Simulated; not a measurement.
**Two runs on Si₂H₆O₃**

System: Si₂H₆O₃, SMILES O[SiH](O)O[SiH3].
Method of run A: RKS PBE0-D4/def2-TZVPP.

The geometry comes from this level: PBE0-D4/def2-TZVP. Text and figures count atoms from 1; the logs count them from 0 in places.

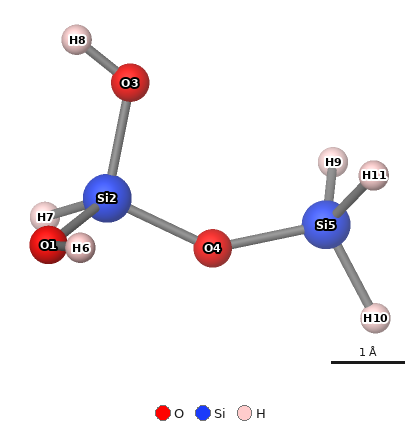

The input geometry (ball-and-stick view, seen at a tilt; atoms are numbered from 1 in the order of the input). Bond lengths as drawn: H–O 0.96 Å, H–Si 1.47 to 1.49 Å and O–Si 1.62 to 1.64 Å.

## Input, run A
```yaml
crystal:
  periodic: [false, false, false]
  atoms:
    - {symbol: O, position_ang: [-2.050090, 0.722466, 1.083641]}
    - {symbol: Si, position_ang: [-0.434525, 0.605765, 0.893286]}
    - {symbol: O, position_ang: [0.207122, -0.703976, 1.641543]}
    - {symbol: O, position_ang: [-0.039661, 0.422614, -0.668726]}
    - {symbol: Si, position_ang: [0.977397, -0.380036, -1.674254]}
    - {symbol: H, position_ang: [-2.605673, 0.045495, 0.693810]}
    - {symbol: H, position_ang: [0.098695, 1.867516, 1.435603]}
    - {symbol: H, position_ang: [0.074218, -0.792011, 2.586049]}
    - {symbol: H, position_ang: [2.373371, -0.310104, -1.171871]}
    - {symbol: H, position_ang: [0.897341, 0.267887, -3.006208]}
    - {symbol: H, position_ang: [0.567305, -1.802618, -1.792273]}
basis:
  gaussian: {orbitals: def2-TZVPP}
hamiltonian: {xc: pbe0, dispersion: d4}
output: {orbitals: {seedname: orbitals}}
```

Command:
```bash
dft run in.yaml --threads 4 --pin off --events-out ev --progress --plain --max-ram 10444MiB
```

Hardware: 4 threads of Arm Neoverse V2, 23 GiB of memory available, shared host.

## Output (run A)
```
Functional definition: PBE0
  parameter a = 0.25
  parameter kappa = 0.804
  parameter beta = 0.06672455060314922
  exchange = (1 - a)*pbe_x(kappa = kappa, mu = beta*pi^2/3) + a*exact_x
  correlation = pbe_c(beta = beta)
1389 factors; their error is unknown
mean field evaluation 1: about -21978.5358 eV, gradient 8.5e1 eV
mean field evaluation 2: about -21962.7654 eV, gradient 1.3e2 eV
mean field evaluation 4: about -21989.3166 eV, gradient 5.8e0 eV
mean field evaluation 8: about -21989.3670 eV, gradient 2.5e-2 eV
mean field evaluation 16: about -21989.4152 eV, gradient 2.2e-5 eV
mean field -21989.41518878 eV, -808.0961032267 hartree, gradient 2.2e-5 eV, S^2 0.000000; 0 other end points of the search recorded, 0 dependent functions left out
reference -21989.41522355 eV, -808.0961045047 hartree; 29, 29 occupied and 232, 232 virtual orbitals, 1389 factors
Total energy: -21989.61659102 eV, -808.1035046224 hartree
```

Run B used a changed input.

## The two runs side by side

| quantity | run A | run B |
| --- | --- | --- |
| outcome | converged | converged |
| total energy (hartree) | −808.103505 | −808.138226 |
| HOMO (eV) | −8.84 | −8.87 |
| LUMO (eV) | 0.24 | 0.00 |
| basis functions | 261 | 491 |
| wall time (shared host) | 3.7 s | 10 s |

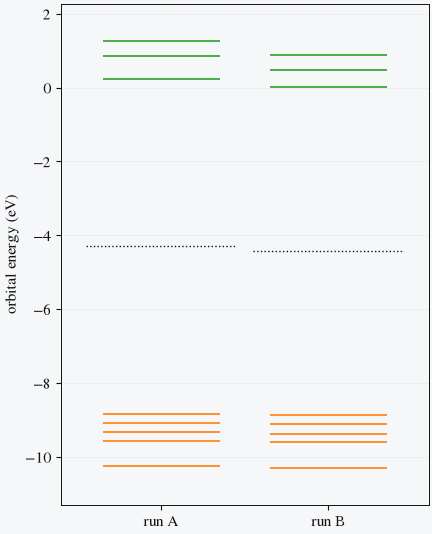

The five highest filled and three lowest empty orbital energies of the two runs; the dotted lines part filled from empty levels. The HOMO–LUMO gap is 9.08 eV in run A and 8.88 eV in run B.

What was changed in the input?

The change (lines with − go, lines with + come):
```diff
-  gaussian: {orbitals: def2-TZVPP}
+  gaussian: {orbitals: "def2-QZVPP.json"}
```

The total energy of run B is 21.8 kcal/mol lower, which measures the change of settings and not a stability. The LUMO goes from 0.24 to 0.00 eV. The basis functions go from 261 to 491. On the same kind of shared host run B took about 2.7 times as long.

## Output (run B)
```
Functional definition: PBE0
  parameter a = 0.25
  parameter kappa = 0.804
  parameter beta = 0.06672455060314922
  exchange = (1 - a)*pbe_x(kappa = kappa, mu = beta*pi^2/3) + a*exact_x
  correlation = pbe_c(beta = beta)
1676 factors; their error is unknown
mean field evaluation 1: about -21978.9715 eV, gradient 8.7e1 eV
mean field evaluation 2: about -21961.3211 eV, gradient 1.3e2 eV
mean field evaluation 4: about -21990.2944 eV, gradient 6.0e0 eV
mean field evaluation 8: about -21990.3468 eV, gradient 3.5e-2 eV
mean field evaluation 16: about -21990.3600 eV, gradient 1.4e-5 eV
mean field -21990.36001033 eV, -808.1308247782 hartree, gradient 1.4e-5 eV, S^2 0.000000; 0 other end points of the search recorded, 0 dependent functions left out
reference -21990.36005316 eV, -808.1308263523 hartree; 29, 29 occupied and 462, 462 virtual orbitals, 1676 factors
Total energy: -21990.56142062 eV, -808.1382264700 hartree
```
